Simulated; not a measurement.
System: C$_{3}$B$_{2}$.

Input

```
crystal:
  periodic: [false, false, false]
  atoms:
    - {symbol: B, position_ang: [0.250085, -1.146106, -0.039326]}
    - {symbol: B, position_ang: [1.129858, 0.309580, -0.072818]}
    - {symbol: C, position_ang: [0.275851, 1.430878, 0.009623]}
    - {symbol: C, position_ang: [-1.138016, -0.908235, 0.060446]}
    - {symbol: C, position_ang: [-0.517777, 0.313882, 0.042075]}
basis:
  gaussian: {orbitals: def2-TZVP, initial_orbitals: start.molden}
hamiltonian: {xc: pbe0, dispersion: d4}
scf: {omitted_lower_state_checks: [starts]}
output: {forces: true, orbitals: {seedname: orbitals}}
```

Command:

```sh
dft run in.yaml --threads 2 --pin off --events-out ev --progress --plain --max-ram 4352MiB
```

Geometry: r2SCAN-D4/def2-SVP; not at a stationary point (largest force 1.0 eV/Å).

Level of theory: RKS PBE0-D4/def2-TZVP.

Q: Predict the electron density and electron localisation function between the atoms.

A: C–C (1.37 Å): ρ at the midpoint is about 2 e/Å³; the ELF peaks at about 0.85 between the atoms (a covalent bond).
C–B (1.41 Å): ρ is about 1.6 e/Å³ halfway; the ELF peaks at about 0.80 between the atoms: localised, covalent bonding.
B–B (1.70 Å): the density is about 0.86 e/Å³ at the midpoint; the ELF peaks at about 0.85 between the atoms; localised, covalent bonding.

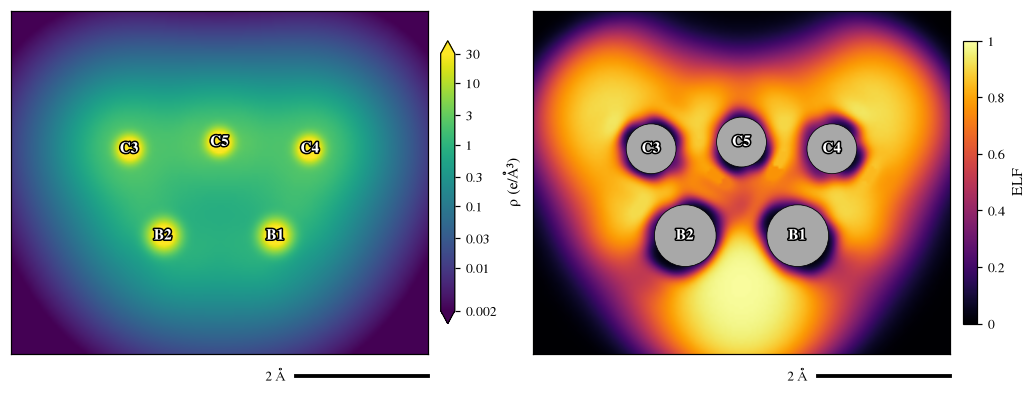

Computed electron density and electron localisation function on the molecular plane, in this order. Grey discs cover the atomic cores in the ELF map. 

Time and hardware: the PBE0-D4/def2-TZVP single point behind this (5 atoms in its input) took 2.3 s on 2 threads of Arm Neoverse V1. The host was shared with other jobs. The program was a development build.
